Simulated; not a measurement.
AsH₃SO: several calculations on one system

### Relaxation

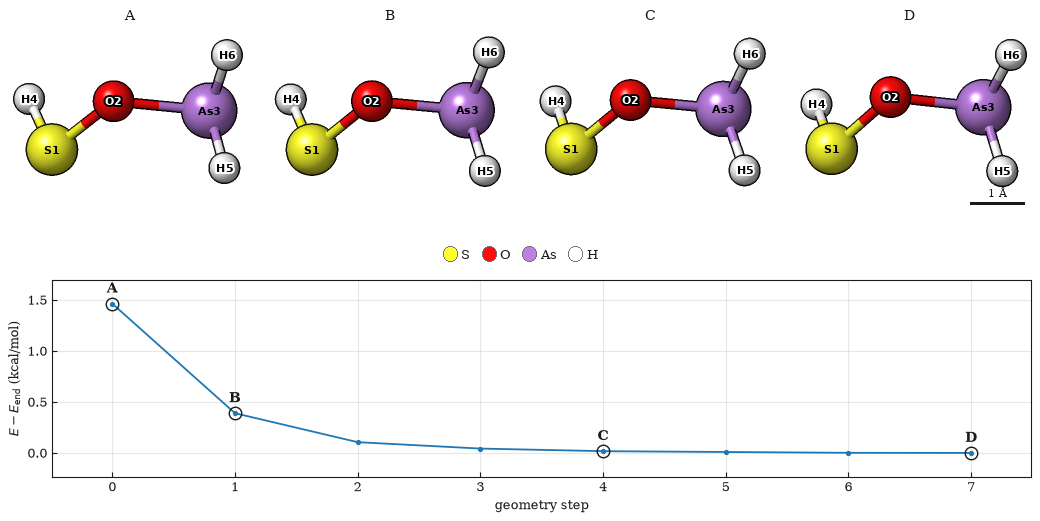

Frames of a relaxation of AsH$_{3}$SO, marked on the history of the run. The picture is a ball-and-stick view, seen at a tilt.

The run was meant to prepare an end point of a later path (torsion) calculation, from a guessed geometry; whether the relaxed structure still is that end point isn't judged here.

Method: RKS PBE0-D4/def2-SVP. Settings: no spin polarisation; force threshold 0.015 eV/Å; at most 40 steps.

**Describe the path.**

H4 moves most after the best rigid fit: 0.20 Å. Largest moves by element: H 0.20 Å, O 0.15 Å, As 0.13 Å, S 0.09 Å. Among the contacts that change: As3–H6 1.495 → 1.529 Å, As3–H5 1.505 → 1.534 Å, O2–As3 1.852 → 1.834 Å, S1–O2 1.657 → 1.672 Å. Among the angles between lasting bonds that change: S1–O2–As3 120.7° → 114.7°, O2–As3–H6 89.1° → 92.5°. Over 7 geometry steps the energy falls by 1.46 kcal/mol. Largest force component: 0.74 eV/Å at the start, 0.0083 eV/Å at the end. The forces were under the threshold at step 4 (counted from 0), but the run went on from there. From step 0 to 1: H6 moves most (0.07 Å), energy −1.07 kcal/mol. From step 1 to 4: H4 moves most (0.11 Å), energy −0.37 kcal/mol. From step 4 to 7: H5 moves most (0.07 Å), energy −0.02 kcal/mol.

```json
{"step": "0", "E − E(0), kcal/mol": "0.00", "largest force component, eV/Å": "0.7419"}
{"step": "1", "E − E(0), kcal/mol": "-1.07", "largest force component, eV/Å": "0.3314"}
{"step": "2", "E − E(0), kcal/mol": "-1.36", "largest force component, eV/Å": "0.2012"}
{"step": "3", "E − E(0), kcal/mol": "-1.42", "largest force component, eV/Å": "0.0784"}
{"step": "4", "E − E(0), kcal/mol": "-1.45", "largest force component, eV/Å": "0.0117"}
{"step": "5", "E − E(0), kcal/mol": "-1.45", "largest force component, eV/Å": "0.0326"}
{"step": "6", "E − E(0), kcal/mol": "-1.46", "largest force component, eV/Å": "0.0102"}
{"step": "7", "E − E(0), kcal/mol": "-1.46", "largest force component, eV/Å": "0.0083"}
```

### Relaxation

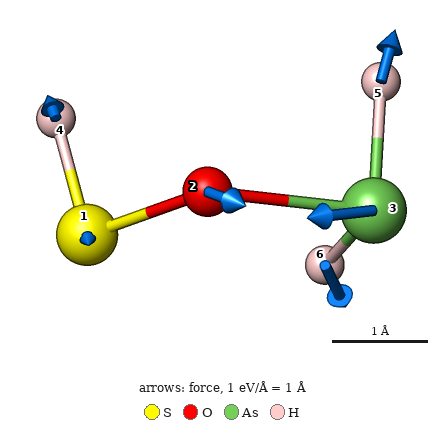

Starting geometry of AsH3SO with the computed forces as blue arrows. The picture is a ball-and-stick view, seen face on.

The run was meant to prepare an end point of a later path (torsion) calculation, from a guessed geometry; whether the relaxed structure still is that end point isn't judged here.

All numbers below come from RKS PBE0-D4/def2-SVP. (no spin polarisation; force threshold 0.015 eV/Å; at most 40 steps)

Is this structure relaxed? If not, where do the atoms go?

Answer. It isn't relaxed: the largest force vector, on As3, is 0.94 eV/Å. The final displacements have little in common with the starting forces (cosine between the two patterns 0.16). Over 8 accepted moves (9 points after the start) the energy falls by 3.49 kcal/mol. The largest force component goes from 0.8 to 0.0072 eV/Å. The line search rejected the trial step at point 8 of the run, counted from 0. The atom that moves furthest after the best rigid fit is H6 (0.41 Å). Largest moves by element: H 0.41 Å, O 0.27 Å, S 0.15 Å, As 0.14 Å. Some distances before and after: As3–H6 1.495 → 1.534 Å, O2–As3 1.852 → 1.816 Å, As3–H5 1.505 → 1.537 Å, S1–O2 1.657 → 1.670 Å. Among the angles between lasting bonds that change: O2–As3–H6 89.1° → 97.6°, O2–As3–H5 95.0° → 97.3°. Among other motions, groups turn about O2–As3 by about 35°. Cost: 34 s on 1 thread of Intel(R) Xeon(R) Platinum 8488C (Sapphire Rapids), with other jobs on the host, peak memory 0.26 GiB.

### Path

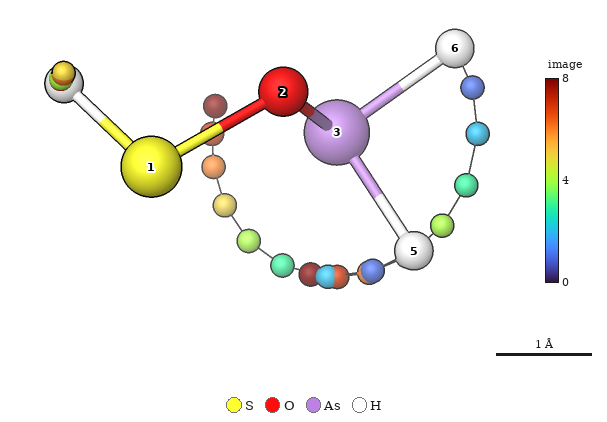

A nudged-elastic-band calculation for AsH₃SO. Images are numbered from 0 (start) to 8 (end). The start is drawn whole; smaller spheres mark the moving atoms (H) in the later images, joined by lines and coloured by the number of the image. A ball-and-stick model, seen at a tilt.

Level of theory: RKS PBE0-D4/def2-SVP.

Input file:
```yaml
crystal:
  periodic: [false, false, false]
  atoms:
    - { symbol: S, position_ang: [-1.081731, -1.077466, -1.073143] }
    - { symbol: O, position_ang: [-0.500495, -0.47436, 0.373479] }
    - { symbol: As, position_ang: [0.749804, 0.856034, 0.200613] }
    - { symbol: H, position_ang: [-2.100124, -0.197659, -1.269205] }
    - { symbol: H, position_ang: [1.974953, -0.056344, 0.056139] }
    - { symbol: H, position_ang: [0.957593, 0.949796, 1.712116] }
basis:
  gaussian: { orbitals: def2-SVP }
hamiltonian:
  xc: pbe0
  dispersion: d4
neb:
  order_check: false
  images: 7
  f_tol: 0.05
  max_iterations: 40
  final_atoms:
    - { symbol: S, position_ang: [-1.4694681, -0.78070974, -0.20482046] }
    - { symbol: O, position_ang: [-0.85491125, 0.76241205, -0.03012359] }
    - { symbol: As, position_ang: [0.84331255, 1.03608835, 0.55239675] }
    - { symbol: H, position_ang: [-0.95317012, -1.06223509, -1.43134154] }
    - { symbol: H, position_ang: [1.54870415, 0.13739094, -0.47553402] }
    - { symbol: H, position_ang: [0.88553277, -0.09294551, 1.58942186] }
  initial_path:
    images:
      - { positions_ang: [[-1.081731, -1.077466, -1.073143], [-0.500495, -0.47436, 0.373479], [0.749804, 0.856034, 0.200613], [-2.100124, -0.197659, -1.269205], [1.974953, -0.056344, 0.056139], [0.957593, 0.949796, 1.712116]] }
      - { positions_ang: [[-1.07082389, -1.08988431, -0.93342635], [-0.58551171, -0.28976748, 0.37123591], [0.76594738, 0.91439565, 0.26754463], [-1.96985245, -0.29085326, -1.35596732], [1.86194152, -0.02423259, -0.05389123], [0.99829914, 0.78034299, 1.70450336]] }
      - { positions_ang: [[-1.05991677, -1.10230262, -0.7937097], [-0.67052841, -0.10517497, 0.36899282], [0.78209077, 0.9727573, 0.33447627], [-1.83958089, -0.38404753, -1.44272963], [1.74893003, 0.00787883, -0.16392147], [1.03900528, 0.61088999, 1.69689071]] }
      - { positions_ang: [[-1.04900966, -1.11472093, -0.65399305], [-0.75554512, 0.07941755, 0.36674973], [0.79823415, 1.03111895, 0.4014079], [-1.70930934, -0.47724179, -1.52949195], [1.63591855, 0.03999024, -0.2739517], [1.07971141, 0.44143698, 1.68927807]] }
      - { positions_ang: [[-1.03810255, -1.12713924, -0.5142764], [-0.84056182, 0.26401006, 0.36450664], [0.81437753, 1.0894806, 0.46833953], [-1.57903778, -0.57043605, -1.61625427], [1.52290706, 0.07210165, -0.38398194], [1.12041755, 0.27198398, 1.68166543]] }
      - { positions_ang: [[-1.14594394, -1.04053187, -0.43691241], [-0.84414918, 0.38861056, 0.26584909], [0.82161129, 1.07613254, 0.48935383], [-1.42257087, -0.69338581, -1.57002609], [1.52935634, 0.08842398, -0.40686996], [1.06169636, 0.18075161, 1.65860454]] }
      - { positions_ang: [[-1.25378533, -0.95392449, -0.35954843], [-0.84773654, 0.51321106, 0.16719153], [0.82884504, 1.06278447, 0.51036814], [-1.26610395, -0.81633557, -1.5237979], [1.53580561, 0.1047463, -0.42975798], [1.00297516, 0.08951923, 1.63554365]] }
      - { positions_ang: [[-1.36162671, -0.86731712, -0.28218444], [-0.85132389, 0.63781155, 0.06853397], [0.8360788, 1.04943641, 0.53138244], [-1.10963703, -0.93928533, -1.47756972], [1.54225488, 0.12106862, -0.452646], [0.94425396, -0.00171314, 1.61248275]] }
      - { positions_ang: [[-1.4694681, -0.78070974, -0.20482046], [-0.85491125, 0.76241205, -0.03012359], [0.84331255, 1.03608835, 0.55239675], [-0.95317012, -1.06223509, -1.43134154], [1.54870415, 0.13739094, -0.47553402], [0.88553277, -0.09294551, 1.58942186]] }
```

Command:
```bash
dft run input.yaml --threads 1 --pin off --max-ram 2048MiB --backend cpu --events-out ev --progress --plain --runs-dir out
```

### Describe the path and its energy.

The motion is a rotation about the As–O bond by about 140°. No bond forms or breaks between the ends. Among the angles between lasting bonds that change up to the highest image: S–O–As 114.7° → 120.2°, O–As–H 92.5° → 95.1°. The highest point, image 3, lies 1.33 kcal/mol above the start and 2.32 kcal/mol above the end; the end is at −0.99 kcal/mol relative to the start. The band is converged. At the top, the vibrational analysis gives one imaginary mode (143i cm⁻¹), as a transition state must have.
